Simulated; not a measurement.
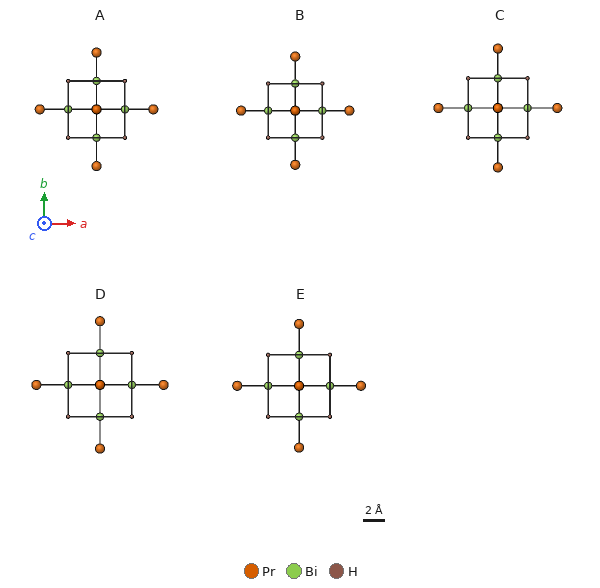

5 geometries from one relaxation of crystalline PrBi3H (a generated structure, set up in Pm-3m) (coarse preliminary run), in shuffled order. A ball-and-stick model of the cell of the calculation, seen along the c axis.

Theory: DFT PBE, scalar-relativistic, plane waves, PAW; 4f electrons in the core of a trivalent norm-conserving potential. Set-up: plane-wave cutoff 660 eV; k-point mesh 4 × 4 × 4; occupations gaussian; smearing width 0.1 eV; no spin polarisation; cell and atoms relaxed; force threshold 0.04 eV/Å; at most 70 steps.

Q: Order the frames from highest to lowest energy.

A: B, A, C, E, D. They are steps 0, 1, 2, 3, 5, at +1103 meV per atom, +484 meV per atom, +157 meV per atom, +28.9 meV per atom relative to the last. After 4 accepted moves (5 points after the start) the energy has fallen by 1103 meV per atom. All forces vanish by symmetry, so only the cell relaxes. Pressure: 32.03 GPa at the start and 0.07 GPa at the end. At 1 point the geometry stayed and the basis and grid were re-selected for the new cell (energy shift of 8.5 meV per atom at most each time). The atoms keep their places relative to the cell (all moves are under 0.005 Å). The volume changes by +62.6 %, with a = b = c 5.175 → 6.086 Å (+17.6 %). Among the contacts that change: Bi–Pr 2.588 → 3.043 Å. The space group stays Pm-3m (No. 221).

The PBE cell relaxation behind this (5 atoms in its input) took 41 s of wall time on one thread of Arm Neoverse V2, with a peak memory of 0.55 GiB. The command was `dft run input.yaml --threads 1 --pin off --max-ram 2560MiB --backend cpu --events-out ev --progress --plain --runs-dir out`. The host was shared, so the time is rough. The program was a development build.
